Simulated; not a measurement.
# CH7Si: molecular dynamics (part 1 of 3)

- system: CH7Si, multiplicity 2
- method: UKS r2SCAN-D4/def2-SVP

It belongs to a series of runs on one base structure; here: dynamics from the highest image of the converged band. Figures and captions count atoms from 1; the log counts them from 0 in places.

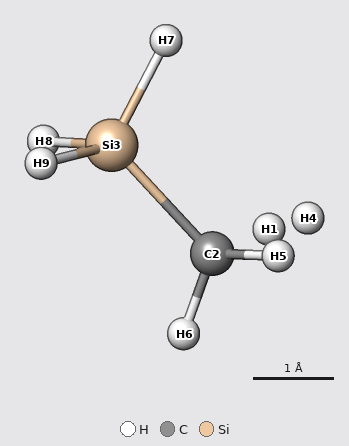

Fig. 1: The input geometry (ball-and-stick view, seen at a tilt; atoms are numbered from 1 in the order of the input). Bond lengths as drawn: C–H 1.10 Å, C–Si 1.87 Å and H–Si 1.49 to 1.50 Å.

Summary:

| quantity | value |
| --- | --- |
| outcome | finished |
| mean temperature over the second half | 265 K |
| trajectory | 200 steps, 100 fs |
| ensemble | nve |
| temperature in the input | 100.0 K |
| time step | 0.5 fs |
| potential energy (last step) | −9021.1896 eV |
| mean-field energy (last step) | −9021.1656 eV |
| ⟨S²⟩ (last step) | 0.750 |
| largest force (length of the vector) (last step) | 1.081 eV/Å |
| hardware | 2 threads of Intel Xeon @ 2.50GHz (Skylake/Cascade Lake), 16 GiB of memory available, shared host |
| wall time | 6.3 min (CPU time 12 min) |
| peak memory | 0.19 GiB |

Remarks:

So short a trajectory is not equilibrated.

The input:
```yaml
crystal:
  periodic: [false, false, false]
  atoms:
    - { symbol: H, position_ang: [-0.929048, -0.263958, 1.207007] }
    - { symbol: C, position_ang: [-0.366403, -0.756685, 0.00226] }
    - { symbol: Si, position_ang: [0.715023, 0.630255, -0.624379] }
    - { symbol: H, position_ang: [-1.318307, -0.00762, 1.986567] }
    - { symbol: H, position_ang: [-1.281536, -0.992444, -0.557875] }
    - { symbol: H, position_ang: [0.12857, -1.662048, 0.379832] }
    - { symbol: H, position_ang: [-0.118671, 1.829919, -0.933739] }
    - { symbol: H, position_ang: [1.728512, 0.994345, 0.410565] }
    - { symbol: H, position_ang: [1.441859, 0.228337, -1.870236] }
magnetization:
  spin_polarized: true
  initial_magnetization: 1
basis:
  gaussian: { orbitals: def2-SVP }
hamiltonian:
  xc: r2scan
  dispersion: d4
md:
  timestep: 0.5
  n_steps: 200
  ensemble: nve
  temperature: 100.0
  initial_velocities: maxwell_boltzmann
  seed: 6854
```

Run as:
```bash
dft run input.yaml --threads 2 --pin off --max-ram 3072MiB --backend cpu --events-out ev --progress --plain --runs-dir out
```

Output:
```
Engine: dft, x86_64-unknown-linux-gnu
Functional definition: r2SCAN
  parameter k0 = 0.174
  parameter k1 = 0.065
  parameter a1 = 4.9479
  exchange = r2scan_x(k0 = k0, k1 = k1, a1 = a1)
  correlation = r2scan_c
760 factors; their error is unknown
mean field evaluation 1: about -9016.9448 eV, gradient 2.7e1 eV
mean field evaluation 2: about -9012.1098 eV, gradient 3.8e1 eV
mean field evaluation 4: about -9020.9859 eV, gradient 8.3e-1 eV
mean field evaluation 8: about -9020.9919 eV, gradient 1.7e-2 eV
mean field evaluation 16: about -9020.9477 eV, gradient 8.3e-5 eV
mean field -9020.94766138 eV, -331.5137119378 hartree, gradient 8.3e-5 eV, S^2 0.761182; 0 other end points of the search recorded, 0 dependent functions left out
the calculation of the forces begins
reference -9020.94767283 eV, -331.5137123586 hartree; 14, 13 occupied and 53, 54 virtual orbitals, 760 factors
md step     0: t =     0.00 fs  T =   100.0 K  F+E_penalty+E_count = -9020.98034391 eV  E_kin = 0.090482 eV  conserved = -9020.88986192 eV  (28 SCF iters)
these checks for a lower state are left out or cut short: starts, cluster_reference, orbital_swaps, neighbouring_geometries, increment
760 factors; their error is unknown
mean field -9020.94420053 eV, -331.5135847539 hartree, gradient 2.5e-5 eV, S^2 0.761075; 0 other end points of the search recorded, 0 dependent functions left out
the calculation of the forces begins
reference -9020.94421197 eV, -331.5135851744 hartree; 14, 13 occupied and 53, 54 virtual orbitals, 760 factors
md step     1: t =     0.50 fs  T =    96.2 K  F+E_penalty+E_count = -9020.97684339 eV  E_kin = 0.087020 eV  conserved = -9020.88982310 eV  (33 SCF iters)
[... from here on the SCF iterations and repeated set-up lines of each step are left out, up to the last step ...]
md step     2: t =     1.00 fs  T =    85.8 K  F+E_penalty+E_count = -9020.96726609 eV  E_kin = 0.077619 eV  conserved = -9020.88964748 eV  (33 SCF iters)
md step     3: t =     1.50 fs  T =    71.9 K  F+E_penalty+E_count = -9020.95447107 eV  E_kin = 0.065085 eV  conserved = -9020.88938563 eV  (33 SCF iters)
md step     4: t =     2.00 fs  T =    59.1 K  F+E_penalty+E_count = -9020.94259086 eV  E_kin = 0.053450 eV  conserved = -9020.88914082 eV  (27 SCF iters)
md step     5: t =     2.50 fs  T =    51.3 K  F+E_penalty+E_count = -9020.93544153 eV  E_kin = 0.046421 eV  conserved = -9020.88902026 eV  (27 SCF iters)
md step     6: t =     3.00 fs  T =    50.7 K  F+E_penalty+E_count = -9020.93490168 eV  E_kin = 0.045829 eV  conserved = -9020.88907235 eV  (27 SCF iters)
md step     7: t =     3.50 fs  T =    56.3 K  F+E_penalty+E_count = -9020.94018455 eV  E_kin = 0.050928 eV  conserved = -9020.88925665 eV  (27 SCF iters)
md step     8: t =     4.00 fs  T =    65.2 K  F+E_penalty+E_count = -9020.94843824 eV  E_kin = 0.058965 eV  conserved = -9020.88947309 eV  (33 SCF iters)
md step     9: t =     4.50 fs  T =    73.6 K  F+E_penalty+E_count = -9020.95625202 eV  E_kin = 0.066628 eV  conserved = -9020.88962428 eV  (32 SCF iters)
md step    10: t =     5.00 fs  T =    79.0 K  F+E_penalty+E_count = -9020.96115796 eV  E_kin = 0.071496 eV  conserved = -9020.88966152 eV  (32 SCF iters)
md step    11: t =     5.50 fs  T =    80.5 K  F+E_penalty+E_count = -9020.96242641 eV  E_kin = 0.072835 eV  conserved = -9020.88959115 eV  (33 SCF iters)
md step    12: t =     6.00 fs  T =    79.1 K  F+E_penalty+E_count = -9020.96102285 eV  E_kin = 0.071569 eV  conserved = -9020.88945377 eV  (33 SCF iters)
md step    13: t =     6.50 fs  T =    77.0 K  F+E_penalty+E_count = -9020.95901430 eV  E_kin = 0.069715 eV  conserved = -9020.88929883 eV  (33 SCF iters)
md step    14: t =     7.00 fs  T =    77.0 K  F+E_penalty+E_count = -9020.95880576 eV  E_kin = 0.069637 eV  conserved = -9020.88916881 eV  (33 SCF iters)
md step    15: t =     7.50 fs  T =    81.1 K  F+E_penalty+E_count = -9020.96246306 eV  E_kin = 0.073370 eV  conserved = -9020.88909335 eV  (33 SCF iters)
md step    16: t =     8.00 fs  T =    90.8 K  F+E_penalty+E_count = -9020.97122624 eV  E_kin = 0.082134 eV  conserved = -9020.88909235 eV  (33 SCF iters)
md step    17: t =     8.50 fs  T =   106.1 K  F+E_penalty+E_count = -9020.98520291 eV  E_kin = 0.096027 eV  conserved = -9020.88917632 eV  (29 SCF iters)
md step    18: t =     9.00 fs  T =   125.9 K  F+E_penalty+E_count = -9021.00321931 eV  E_kin = 0.113872 eV  conserved = -9020.88934699 eV  (32 SCF iters)
md step    19: t =     9.50 fs  T =   147.3 K  F+E_penalty+E_count = -9021.02283421 eV  E_kin = 0.133242 eV  conserved = -9020.88959249 eV  (34 SCF iters)
md step    20: t =    10.00 fs  T =   166.6 K  F+E_penalty+E_count = -9021.04057962 eV  E_kin = 0.150699 eV  conserved = -9020.88988046 eV  (34 SCF iters)
md step    21: t =    10.50 fs  T =   179.5 K  F+E_penalty+E_count = -9021.05253147 eV  E_kin = 0.162385 eV  conserved = -9020.89014642 eV  (33 SCF iters)
md step    22: t =    11.00 fs  T =   182.4 K  F+E_penalty+E_count = -9021.05531725 eV  E_kin = 0.165017 eV  conserved = -9020.89030039 eV  (32 SCF iters)
md step    23: t =    11.50 fs  T =   173.8 K  F+E_penalty+E_count = -9021.04747936 eV  E_kin = 0.157234 eV  conserved = -9020.89024542 eV  (32 SCF iters)
md step    24: t =    12.00 fs  T =   155.7 K  F+E_penalty+E_count = -9021.03083196 eV  E_kin = 0.140898 eV  conserved = -9020.88993352 eV  (32 SCF iters)
md step    25: t =    12.50 fs  T =   134.4 K  F+E_penalty+E_count = -9021.01102395 eV  E_kin = 0.121602 eV  conserved = -9020.88942231 eV  (32 SCF iters)
md step    26: t =    13.00 fs  T =   118.9 K  F+E_penalty+E_count = -9020.99648286 eV  E_kin = 0.107583 eV  conserved = -9020.88889937 eV  (32 SCF iters)
md step    27: t =    13.50 fs  T =   118.1 K  F+E_penalty+E_count = -9020.99549233 eV  E_kin = 0.106876 eV  conserved = -9020.88861642 eV  (32 SCF iters)
md step    28: t =    14.00 fs  T =   136.7 K  F+E_penalty+E_count = -9021.01241749 eV  E_kin = 0.123671 eV  conserved = -9020.88874687 eV  (33 SCF iters)
md step    29: t =    14.50 fs  T =   172.3 K  F+E_penalty+E_count = -9021.04518119 eV  E_kin = 0.155922 eV  conserved = -9020.88925934 eV  (33 SCF iters)
md step    30: t =    15.00 fs  T =   216.5 K  F+E_penalty+E_count = -9021.08578337 eV  E_kin = 0.195857 eV  conserved = -9020.88992597 eV  (32 SCF iters)
md step    31: t =    15.50 fs  T =   257.8 K  F+E_penalty+E_count = -9021.12371740 eV  E_kin = 0.233250 eV  conserved = -9020.89046759 eV  (32 SCF iters)
md step    32: t =    16.00 fs  T =   286.8 K  F+E_penalty+E_count = -9021.15019311 eV  E_kin = 0.259483 eV  conserved = -9020.89071033 eV  (32 SCF iters)
md step    33: t =    16.50 fs  T =   298.7 K  F+E_penalty+E_count = -9021.16087816 eV  E_kin = 0.270239 eV  conserved = -9020.89063894 eV  (32 SCF iters)
md step    34: t =    17.00 fs  T =   293.9 K  F+E_penalty+E_count = -9021.15629971 eV  E_kin = 0.265954 eV  conserved = -9020.89034594 eV  (33 SCF iters)
md step    35: t =    17.50 fs  T =   276.9 K  F+E_penalty+E_count = -9021.14054549 eV  E_kin = 0.250588 eV  conserved = -9020.88995746 eV  (29 SCF iters)
md step    36: t =    18.00 fs  T =   254.0 K  F+E_penalty+E_count = -9021.11937288 eV  E_kin = 0.229794 eV  conserved = -9020.88957851 eV  (33 SCF iters)
md step    37: t =    18.50 fs  T =   231.3 K  F+E_penalty+E_count = -9021.09856267 eV  E_kin = 0.209289 eV  conserved = -9020.88927399 eV  (33 SCF iters)
md step    38: t =    19.00 fs  T =   214.2 K  F+E_penalty+E_count = -9021.08284293 eV  E_kin = 0.193768 eV  conserved = -9020.88907450 eV  (31 SCF iters)
md step    39: t =    19.50 fs  T =   206.0 K  F+E_penalty+E_count = -9021.07534474 eV  E_kin = 0.186357 eV  conserved = -9020.88898781 eV  (33 SCF iters)
md step    40: t =    20.00 fs  T =   208.3 K  F+E_penalty+E_count = -9021.07743770 eV  E_kin = 0.188430 eV  conserved = -9020.88900789 eV  (33 SCF iters)
md step    41: t =    20.50 fs  T =   220.7 K  F+E_penalty+E_count = -9021.08881019 eV  E_kin = 0.199690 eV  conserved = -9020.88912046 eV  (33 SCF iters)
md step    42: t =    21.00 fs  T =   241.4 K  F+E_penalty+E_count = -9021.10770717 eV  E_kin = 0.218401 eV  conserved = -9020.88930593 eV  (33 SCF iters)
md step    43: t =    21.50 fs  T =   267.2 K  F+E_penalty+E_count = -9021.13126632 eV  E_kin = 0.241723 eV  conserved = -9020.88954349 eV  (32 SCF iters)
md step    44: t =    22.00 fs  T =   294.1 K  F+E_penalty+E_count = -9021.15588184 eV  E_kin = 0.266066 eV  conserved = -9020.88981632 eV  (33 SCF iters)
md step    45: t =    22.50 fs  T =   317.6 K  F+E_penalty+E_count = -9021.17750737 eV  E_kin = 0.287392 eV  conserved = -9020.89011531 eV  (32 SCF iters)
md step    46: t =    23.00 fs  T =   333.2 K  F+E_penalty+E_count = -9021.19187867 eV  E_kin = 0.301459 eV  conserved = -9020.89041974 eV  (32 SCF iters)
md step    47: t =    23.50 fs  T =   336.2 K  F+E_penalty+E_count = -9021.19491154 eV  E_kin = 0.304242 eV  conserved = -9020.89066954 eV  (32 SCF iters)
md step    48: t =    24.00 fs  T =   323.9 K  F+E_penalty+E_count = -9021.18374948 eV  E_kin = 0.293034 eV  conserved = -9020.89071595 eV  (32 SCF iters)
md step    49: t =    24.50 fs  T =   296.8 K  F+E_penalty+E_count = -9021.15890800 eV  E_kin = 0.268516 eV  conserved = -9020.89039153 eV  (32 SCF iters)
md step    50: t =    25.00 fs  T =   261.8 K  F+E_penalty+E_count = -9021.12654683 eV  E_kin = 0.236876 eV  conserved = -9020.88967087 eV  (31 SCF iters)
md step    51: t =    25.50 fs  T =   231.6 K  F+E_penalty+E_count = -9021.09837527 eV  E_kin = 0.209517 eV  conserved = -9020.88885820 eV  (31 SCF iters)
md step    52: t =    26.00 fs  T =   219.4 K  F+E_penalty+E_count = -9021.08694792 eV  E_kin = 0.198488 eV  conserved = -9020.88845960 eV  (31 SCF iters)
md step    53: t =    26.50 fs  T =   231.5 K  F+E_penalty+E_count = -9021.09821141 eV  E_kin = 0.209424 eV  conserved = -9020.88878709 eV  (32 SCF iters)
md step    54: t =    27.00 fs  T =   262.4 K  F+E_penalty+E_count = -9021.12708462 eV  E_kin = 0.237442 eV  conserved = -9020.88964278 eV  (28 SCF iters)
md step    55: t =    27.50 fs  T =   298.2 K  F+E_penalty+E_count = -9021.16033073 eV  E_kin = 0.269830 eV  conserved = -9020.89050107 eV  (31 SCF iters)
md step    56: t =    28.00 fs  T =   324.2 K  F+E_penalty+E_count = -9021.18425762 eV  E_kin = 0.293312 eV  conserved = -9020.89094530 eV  (31 SCF iters)
md step    57: t =    28.50 fs  T =   331.8 K  F+E_penalty+E_count = -9021.19109784 eV  E_kin = 0.300206 eV  conserved = -9020.89089172 eV  (31 SCF iters)
md step    58: t =    29.00 fs  T =   320.7 K  F+E_penalty+E_count = -9021.18065097 eV  E_kin = 0.290152 eV  conserved = -9020.89049904 eV  (31 SCF iters)
md step    59: t =    29.50 fs  T =   296.4 K  F+E_penalty+E_count = -9021.15818562 eV  E_kin = 0.268202 eV  conserved = -9020.88998361 eV  (31 SCF iters)
md step    60: t =    30.00 fs  T =   267.1 K  F+E_penalty+E_count = -9021.13122797 eV  E_kin = 0.241719 eV  conserved = -9020.88950902 eV  (30 SCF iters)
md step    61: t =    30.50 fs  T =   240.7 K  F+E_penalty+E_count = -9021.10698271 eV  E_kin = 0.217822 eV  conserved = -9020.88916051 eV  (31 SCF iters)
md step    62: t =    31.00 fs  T =   223.2 K  F+E_penalty+E_count = -9021.09087864 eV  E_kin = 0.201913 eV  conserved = -9020.88896607 eV  (32 SCF iters)
md step    63: t =    31.50 fs  T =   217.8 K  F+E_penalty+E_count = -9021.08601365 eV  E_kin = 0.197091 eV  conserved = -9020.88892298 eV  (33 SCF iters)
md step    64: t =    32.00 fs  T =   225.6 K  F+E_penalty+E_count = -9021.09312197 eV  E_kin = 0.204106 eV  conserved = -9020.88901638 eV  (33 SCF iters)
md step    65: t =    32.50 fs  T =   244.8 K  F+E_penalty+E_count = -9021.11076462 eV  E_kin = 0.221531 eV  conserved = -9020.88923358 eV  (31 SCF iters)
md step    66: t =    33.00 fs  T =   271.8 K  F+E_penalty+E_count = -9021.13554327 eV  E_kin = 0.245974 eV  conserved = -9020.88956977 eV  (32 SCF iters)
md step    67: t =    33.50 fs  T =   300.9 K  F+E_penalty+E_count = -9021.16227953 eV  E_kin = 0.272273 eV  conserved = -9020.89000609 eV  (32 SCF iters)
md step    68: t =    34.00 fs  T =   324.8 K  F+E_penalty+E_count = -9021.18440893 eV  E_kin = 0.293925 eV  conserved = -9020.89048385 eV  (32 SCF iters)
md step    69: t =    34.50 fs  T =   336.1 K  F+E_penalty+E_count = -9021.19500643 eV  E_kin = 0.304122 eV  conserved = -9020.89088430 eV  (31 SCF iters)
md step    70: t =    35.00 fs  T =   329.2 K  F+E_penalty+E_count = -9021.18883388 eV  E_kin = 0.297853 eV  conserved = -9020.89098137 eV  (31 SCF iters)
md step    71: t =    35.50 fs  T =   304.0 K  F+E_penalty+E_count = -9021.16562555 eV  E_kin = 0.275056 eV  conserved = -9020.89056908 eV  (31 SCF iters)
md step    72: t =    36.00 fs  T =   268.8 K  F+E_penalty+E_count = -9021.13289833 eV  E_kin = 0.243225 eV  conserved = -9020.88967329 eV  (28 SCF iters)
md step    73: t =    36.50 fs  T =   239.1 K  F+E_penalty+E_count = -9021.10504695 eV  E_kin = 0.216323 eV  conserved = -9020.88872413 eV  (31 SCF iters)
md step    74: t =    37.00 fs  T =   230.3 K  F+E_penalty+E_count = -9021.09672119 eV  E_kin = 0.208380 eV  conserved = -9020.88834132 eV  (32 SCF iters)
md step    75: t =    37.50 fs  T =   248.5 K  F+E_penalty+E_count = -9021.11367165 eV  E_kin = 0.224842 eV  conserved = -9020.88882997 eV  (31 SCF iters)
md step    76: t =    38.00 fs  T =   285.7 K  F+E_penalty+E_count = -9021.14839954 eV  E_kin = 0.258532 eV  conserved = -9020.88986724 eV  (31 SCF iters)
md step    77: t =    38.50 fs  T =   324.9 K  F+E_penalty+E_count = -9021.18482694 eV  E_kin = 0.294017 eV  conserved = -9020.89080970 eV  (31 SCF iters)
md step    78: t =    39.00 fs  T =   349.8 K  F+E_penalty+E_count = -9021.20776351 eV  E_kin = 0.316542 eV  conserved = -9020.89122131 eV  (31 SCF iters)
md step    79: t =    39.50 fs  T =   352.2 K  F+E_penalty+E_count = -9021.20970269 eV  E_kin = 0.318634 eV  conserved = -9020.89106836 eV  (31 SCF iters)
md step    80: t =    40.00 fs  T =   332.9 K  F+E_penalty+E_count = -9021.19181373 eV  E_kin = 0.301250 eV  conserved = -9020.89056352 eV  (31 SCF iters)
md step    81: t =    40.50 fs  T =   299.6 K  F+E_penalty+E_count = -9021.16103904 eV  E_kin = 0.271086 eV  conserved = -9020.88995313 eV  (30 SCF iters)
md step    82: t =    41.00 fs  T =   261.9 K  F+E_penalty+E_count = -9021.12638693 eV  E_kin = 0.236977 eV  conserved = -9020.88940951 eV  (31 SCF iters)
md step    83: t =    41.50 fs  T =   228.9 K  F+E_penalty+E_count = -9021.09617166 eV  E_kin = 0.207153 eV  conserved = -9020.88901834 eV  (31 SCF iters)
md step    84: t =    42.00 fs  T =   207.5 K  F+E_penalty+E_count = -9021.07652307 eV  E_kin = 0.187717 eV  conserved = -9020.88880650 eV  (26 SCF iters)
md step    85: t =    42.50 fs  T =   201.2 K  F+E_penalty+E_count = -9021.07082645 eV  E_kin = 0.182054 eV  conserved = -9020.88877197 eV  (26 SCF iters)
md step    86: t =    43.00 fs  T =   210.8 K  F+E_penalty+E_count = -9021.07965971 eV  E_kin = 0.190754 eV  conserved = -9020.88890619 eV  (26 SCF iters)
md step    87: t =    43.50 fs  T =   234.0 K  F+E_penalty+E_count = -9021.10092061 eV  E_kin = 0.211725 eV  conserved = -9020.88919601 eV  (32 SCF iters)
md step    88: t =    44.00 fs  T =   265.7 K  F+E_penalty+E_count = -9021.13003429 eV  E_kin = 0.240404 eV  conserved = -9020.88963072 eV  (32 SCF iters)
md step    89: t =    44.50 fs  T =   298.5 K  F+E_penalty+E_count = -9021.16023146 eV  E_kin = 0.270052 eV  conserved = -9020.89017956 eV  (31 SCF iters)
md step    90: t =    45.00 fs  T =   323.2 K  F+E_penalty+E_count = -9021.18318417 eV  E_kin = 0.292430 eV  conserved = -9020.89075403 eV  (31 SCF iters)
md step    91: t =    45.50 fs  T =   330.9 K  F+E_penalty+E_count = -9021.19056119 eV  E_kin = 0.299392 eV  conserved = -9020.89116957 eV  (28 SCF iters)
md step    92: t =    46.00 fs  T =   315.9 K  F+E_penalty+E_count = -9021.17696255 eV  E_kin = 0.285797 eV  conserved = -9020.89116511 eV  (31 SCF iters)
md step    93: t =    46.50 fs  T =   279.8 K  F+E_penalty+E_count = -9021.14374612 eV  E_kin = 0.253192 eV  conserved = -9020.89055394 eV  (31 SCF iters)
md step    94: t =    47.00 fs  T =   234.3 K  F+E_penalty+E_count = -9021.10142856 eV  E_kin = 0.211957 eV  conserved = -9020.88947137 eV  (31 SCF iters)
md step    95: t =    47.50 fs  T =   197.6 K  F+E_penalty+E_count = -9021.06722065 eV  E_kin = 0.178762 eV  conserved = -9020.88845821 eV  (31 SCF iters)
md step    96: t =    48.00 fs  T =   186.3 K  F+E_penalty+E_count = -9021.05670755 eV  E_kin = 0.168543 eV  conserved = -9020.88816469 eV  (25 SCF iters)
md step    97: t =    48.50 fs  T =   205.1 K  F+E_penalty+E_count = -9021.07436158 eV  E_kin = 0.185583 eV  conserved = -9020.88877897 eV  (25 SCF iters)
md step    98: t =    49.00 fs  T =   244.2 K  F+E_penalty+E_count = -9021.11081992 eV  E_kin = 0.220966 eV  conserved = -9020.88985404 eV  (31 SCF iters)
md step    99: t =    49.50 fs  T =   285.8 K  F+E_penalty+E_count = -9021.14931194 eV  E_kin = 0.258568 eV  conserved = -9020.89074432 eV  (31 SCF iters)
md step   100: t =    50.00 fs  T =   314.0 K  F+E_penalty+E_count = -9021.17525251 eV  E_kin = 0.284157 eV  conserved = -9020.89109545 eV  (31 SCF iters)
md step   101: t =    50.50 fs  T =   321.6 K  F+E_penalty+E_count = -9021.18192952 eV  E_kin = 0.290993 eV  conserved = -9020.89093689 eV  (31 SCF iters)
md step   102: t =    51.00 fs  T =   309.5 K  F+E_penalty+E_count = -9021.17056081 eV  E_kin = 0.280075 eV  conserved = -9020.89048618 eV  (32 SCF iters)
```
